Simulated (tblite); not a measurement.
## C₃H₆OS: saddle-point search

- system: C₃H₆OS, SMILES C1CSCO1
- method: GFN2-xTB saddle search (eigenvector following) and harmonic vibrations, gas phase (tblite 0.8.0)

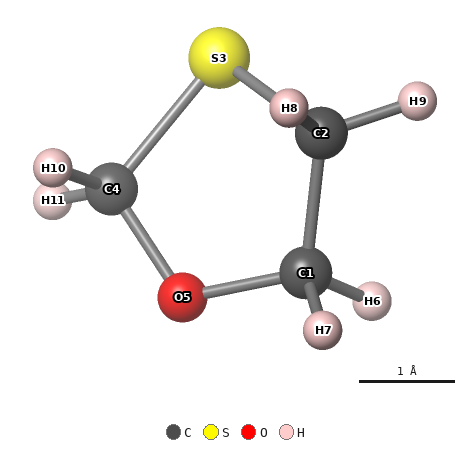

**Figure 1.** The structure as given in the input (ball-and-stick view, seen at a tilt; atoms are numbered from 1 in the order of the input).

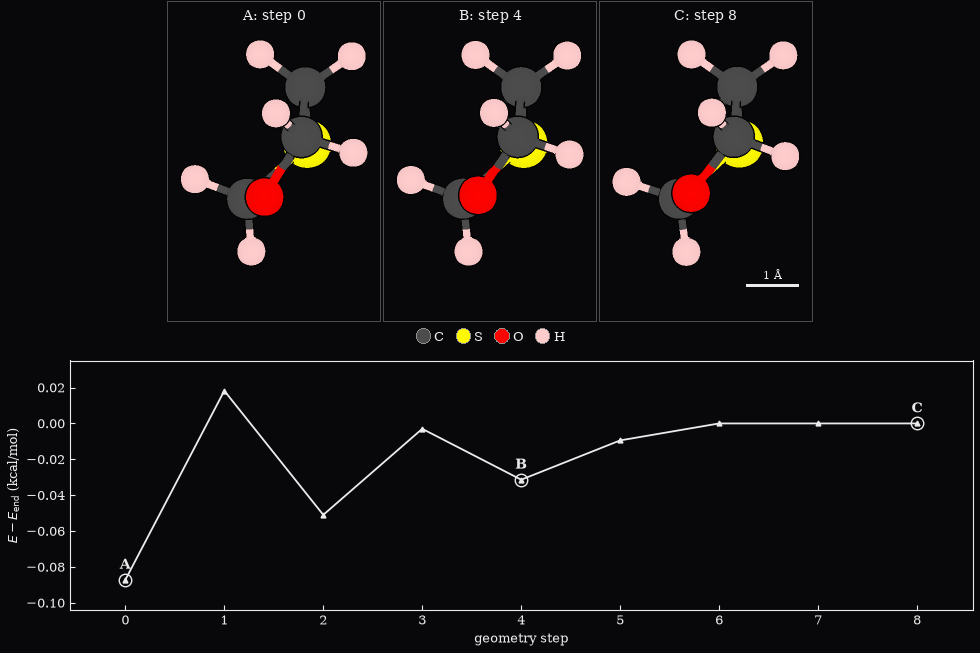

**Figure 2.** Frames of the saddle-point search (ball-and-stick view, seen at an oblique angle) above the curves, on which the letters mark them (steps are counted from 0).

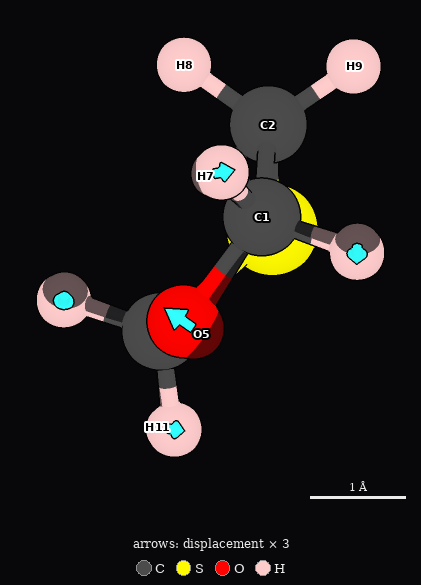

**Figure 3.** Start (faint) and end (solid) with the displacements as teal arrows, magnified 3 times (ball-and-stick view, seen at an oblique angle). The two geometries are laid on each other by the best rigid fit. The largest move after the best rigid fit is that of O5, 0.13 Å. By element the largest moves are O 0.13 Å, H 0.09 Å, S 0.01 Å, C 0.01 Å. Distances before and after: C4–O5 1.391 → 1.396 Å. The energy rises by 0.09 kcal/mol in 8 geometry steps. Largest force component: 0.033 eV/Å at the start, 0.001 eV/Å at the end. (Atoms are counted from 1 in the order of the input.)

The input and output of the run follow.

Input file:
```
{"job": {"xc": "GFN2-xTB", "basis": "xTB", "kind": "saddle"}, "charge": 0, "multiplicity": 1}
C     -0.756268    -0.499523    -0.582791
C     -0.889704     0.299829     0.707700
S      0.722030     0.066920     1.515487
C      1.456734     0.146887    -0.149889
O      0.587911    -0.478109    -1.038464
H     -1.028308    -1.547125    -0.403116
H     -1.400191    -0.097962    -1.372015
H     -1.037174     1.365146     0.529041
H     -1.676490    -0.082881     1.352082
H      1.608928     1.205262    -0.405859
H      2.412532    -0.378445    -0.152175
```

The first line tells a small driver script what to run in tblite; the rest is the geometry in Å.

Run as:
```bash
OMP_NUM_THREADS=1 python <driver script> task.json out
```

What the program printed:
```
step      E/eV     max force
  0    -456.63875   0.0426
  1    -456.63418   0.1759
  2    -456.63718   0.0408
  3    -456.63510   0.0853
  4    -456.63633   0.0224
  5    -456.63538   0.0267
  6    -456.63497   0.0203
  7    -456.63497   0.0068
  8    -456.63497   0.0010
lowest wavenumbers (cm-1): -126.3 198.0 461.6 586.0 716.9 749.5
```

Trajectory as extended XYZ (Å, eV, eV/Å), 9 frames, from step=0 to step=8:
```
11
Properties=species:S:1:pos:R:3:forces:R:3 step=0 energy=-456.63875
C    -0.7563   -0.4995   -0.5828   -0.0260  -0.0030   0.0020
C    -0.8897    0.2998    0.7077   -0.0010  -0.0330   0.0270
S     0.7220    0.0669    1.5155    0.0110   0.0040   0.0080
C     1.4567    0.1469   -0.1499    0.0020   0.0080   0.0000
O     0.5879   -0.4781   -1.0385   -0.0110  -0.0170   0.0160
H    -1.0283   -1.5471   -0.4031   -0.0080  -0.0180  -0.0260
H    -1.4002   -0.0980   -1.3720    0.0070   0.0240   0.0060
H    -1.0372    1.3651    0.5290    0.0050   0.0040  -0.0330
H    -1.6765   -0.0829    1.3521    0.0240   0.0200  -0.0100
H     1.6089    1.2053   -0.4059   -0.0160   0.0040   0.0060
H     2.4125   -0.3784   -0.1522    0.0140   0.0080   0.0030
11
Properties=species:S:1:pos:R:3:forces:R:3 step=1 energy=-456.63418
C    -0.7611   -0.5031   -0.5801    0.0340  -0.0440  -0.0720
C    -0.8958    0.3045    0.7013    0.0000  -0.0080   0.0090
S     0.7111    0.0450    1.5104   -0.0030   0.0130  -0.0150
C     1.4566    0.1514   -0.1476   -0.0030  -0.0090  -0.0710
O     0.5657   -0.3900   -1.0802   -0.0690   0.0430   0.1560
H    -0.9649   -1.5659   -0.3769    0.0200   0.0760  -0.0330
H    -1.4497   -0.1508   -1.3568    0.0620  -0.0170   0.0410
H    -1.0212    1.3708    0.5076    0.0010  -0.0110  -0.0040
H    -1.6915   -0.0586    1.3445    0.0100   0.0040  -0.0040
H     1.6598    1.2117   -0.3640   -0.0230  -0.0680  -0.0010
H     2.3911   -0.4151   -0.1583   -0.0290   0.0220  -0.0070
11
Properties=species:S:1:pos:R:3:forces:R:3 step=2 energy=-456.63718
C    -0.7585   -0.5019   -0.5812   -0.0120   0.0070   0.0190
C    -0.8920    0.3002    0.7061    0.0010  -0.0060   0.0050
S     0.7182    0.0609    1.5143    0.0050  -0.0010   0.0070
C     1.4563    0.1490   -0.1488    0.0010   0.0010   0.0170
O     0.5777   -0.4421   -1.0526    0.0160  -0.0250  -0.0280
H    -1.0025   -1.5558   -0.3976   -0.0180  -0.0210  -0.0020
H    -1.4191   -0.1168   -1.3637   -0.0060   0.0180  -0.0120
H    -1.0309    1.3651    0.5164    0.0020   0.0020  -0.0060
H    -1.6816   -0.0721    1.3515    0.0050   0.0030  -0.0010
H     1.6297    1.2071   -0.3892   -0.0100   0.0160  -0.0040
H     2.4027   -0.3938   -0.1550    0.0140   0.0050   0.0040
11
Properties=species:S:1:pos:R:3:forces:R:3 step=3 energy=-456.63510
C    -0.7606   -0.5028   -0.5800    0.0190  -0.0200  -0.0350
C    -0.8962    0.3034    0.7026    0.0020  -0.0040   0.0030
S     0.7121    0.0514    1.5109   -0.0010   0.0050  -0.0060
C     1.4568    0.1510   -0.1480   -0.0010  -0.0050  -0.0360
O     0.5656   -0.3927   -1.0761   -0.0300   0.0170   0.0780
H    -0.9678   -1.5645   -0.3819    0.0070   0.0370  -0.0150
H    -1.4453   -0.1461   -1.3566    0.0310  -0.0070   0.0180
H    -1.0261    1.3687    0.5080    0.0000  -0.0020   0.0000
H    -1.6894   -0.0619    1.3472    0.0020  -0.0010   0.0000
H     1.6603    1.2093   -0.3687   -0.0140  -0.0330  -0.0020
H     2.3906   -0.4158   -0.1573   -0.0160   0.0130  -0.0040
11
Properties=species:S:1:pos:R:3:forces:R:3 step=4 energy=-456.63633
C    -0.7594   -0.5023   -0.5807   -0.0040   0.0030   0.0090
C    -0.8938    0.3012    0.7050    0.0020  -0.0010   0.0010
S     0.7159    0.0585    1.5131    0.0030  -0.0010   0.0030
C     1.4566    0.1498   -0.1486    0.0010  -0.0010   0.0090
O     0.5726   -0.4221   -1.0614    0.0100  -0.0160  -0.0120
H    -0.9886   -1.5593   -0.3925   -0.0120  -0.0080  -0.0010
H    -1.4291   -0.1277   -1.3605   -0.0010   0.0110  -0.0070
H    -1.0299    1.3660    0.5125    0.0010   0.0000   0.0000
H    -1.6844   -0.0685    1.3504    0.0020   0.0000   0.0000
H     1.6425    1.2076   -0.3815   -0.0080   0.0070  -0.0040
H     2.3975   -0.4031   -0.1557    0.0080   0.0060   0.0020
11
Properties=species:S:1:pos:R:3:forces:R:3 step=5 energy=-456.63538
C    -0.7601   -0.5023   -0.5801    0.0060  -0.0060  -0.0100
C    -0.8967    0.3029    0.7033    0.0020  -0.0020   0.0010
S     0.7126    0.0560    1.5110    0.0010   0.0020  -0.0010
C     1.4571    0.1507   -0.1484    0.0000  -0.0030  -0.0120
O     0.5656   -0.3941   -1.0736   -0.0060   0.0010   0.0260
H    -0.9691   -1.5632   -0.3844   -0.0020   0.0110  -0.0060
H    -1.4424   -0.1434   -1.3569    0.0120   0.0010   0.0040
H    -1.0302    1.3677    0.5090    0.0000   0.0000   0.0000
H    -1.6882   -0.0649    1.3486    0.0010  -0.0010   0.0010
H     1.6614    1.2075   -0.3720   -0.0080  -0.0110  -0.0020
H     2.3900   -0.4169   -0.1566   -0.0050   0.0080  -0.0010
11
Properties=species:S:1:pos:R:3:forces:R:3 step=6 energy=-456.63497
C    -0.7601   -0.5011   -0.5796    0.0050  -0.0050  -0.0070
C    -0.9011    0.3041    0.7028    0.0010  -0.0010   0.0000
S     0.7096    0.0622    1.5089    0.0000   0.0020  -0.0010
C     1.4585    0.1513   -0.1492    0.0010  -0.0020  -0.0100
O     0.5582   -0.3653   -1.0834   -0.0040   0.0060   0.0190
H    -0.9495   -1.5650   -0.3792    0.0010   0.0080  -0.0030
H    -1.4524   -0.1564   -1.3534    0.0060  -0.0010   0.0030
H    -1.0389    1.3683    0.5079    0.0000   0.0000   0.0000
H    -1.6904   -0.0672    1.3488    0.0000   0.0000   0.0000
H     1.6858    1.2042   -0.3678   -0.0040  -0.0110   0.0000
H     2.3802   -0.4352   -0.1560   -0.0070   0.0050  -0.0010
11
Properties=species:S:1:pos:R:3:forces:R:3 step=7 energy=-456.63497
C    -0.7599   -0.5006   -0.5794    0.0020  -0.0020  -0.0020
C    -0.9027    0.3044    0.7029    0.0000   0.0000   0.0000
S     0.7088    0.0654    1.5083    0.0000   0.0010   0.0000
C     1.4590    0.1514   -0.1495    0.0010  -0.0010  -0.0030
O     0.5559   -0.3563   -1.0858   -0.0010   0.0030   0.0060
H    -0.9435   -1.5652   -0.3782    0.0010   0.0020  -0.0010
H    -1.4548   -0.1598   -1.3524    0.0010  -0.0010   0.0010
H    -1.0427    1.3682    0.5079    0.0000   0.0000   0.0000
H    -1.6908   -0.0687    1.3492    0.0000   0.0000   0.0000
H     1.6938    1.2025   -0.3673   -0.0010  -0.0040   0.0000
H     2.3767   -0.4413   -0.1556   -0.0030   0.0020   0.0000
11
Properties=species:S:1:pos:R:3:forces:R:3 step=8 energy=-456.63497
C    -0.7598   -0.5007   -0.5795    0.0000   0.0000   0.0000
C    -0.9023    0.3042    0.7030    0.0000   0.0000   0.0000
S     0.7091    0.0654    1.5085    0.0000   0.0000   0.0000
C     1.4589    0.1513   -0.1495    0.0000   0.0000   0.0000
O     0.5566   -0.3591   -1.0847    0.0000   0.0000  -0.0010
H    -0.9455   -1.5649   -0.3789    0.0000   0.0000   0.0000
H    -1.4535   -0.1583   -1.3528    0.0000   0.0000   0.0000
H    -1.0424    1.3681    0.5081    0.0000   0.0000   0.0000
H    -1.6904   -0.0688    1.3494    0.0000   0.0000   0.0000
H     1.6917    1.2026   -0.3681    0.0000   0.0000   0.0000
H     2.3775   -0.4397   -0.1555    0.0000   0.0000   0.0000
```

Key numbers:

- outcome: converged
- total energy: −456.6350 eV
- point group: C1
- hardware: 1 CPU thread, shared host
- wall time: 1.1 s
- peak memory: 0.19 GiB

Hardware used: one thread of Arm Neoverse V1. The machine was shared with other jobs.
